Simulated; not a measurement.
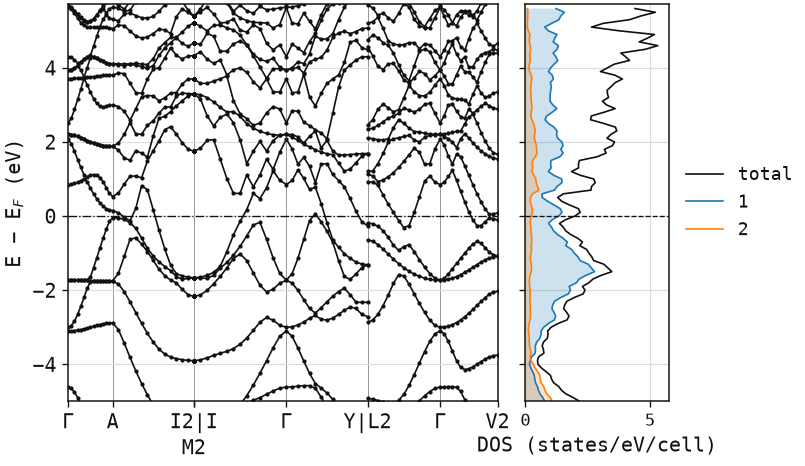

Band structure and density of states. Energies are counted from the Fermi level. The partial curves are projected on Löwdin-orthogonalised atomic shells; they sum to less than the total at higher energies, where shells without a projector contribute.

System: SrMgGa3, space group Cm, 5 atoms in the cell.

DFT LDA, scalar-relativistic, plane waves, PAW, no spin polarisation, 8×8×8 k mesh, Gaussian smearing of 0.1 eV.

Assign each number in the legend. The candidates: Ga 4p, Ga 4s.

1 is Ga 4p; 2 is Ga 4s.

Does this material conduct, going by its bands?

A metal: bands cross the Fermi level along this path.

The structure is an invented one, so it need not be a known or stable phase.

Timing: the LDA single point behind this (5 atoms in its input) took 4.1 min on one thread of Intel Xeon Platinum 8259CL (Skylake/Cascade Lake), with a peak memory of 1.1 GiB. The host was shared with other jobs. The program was a development build.
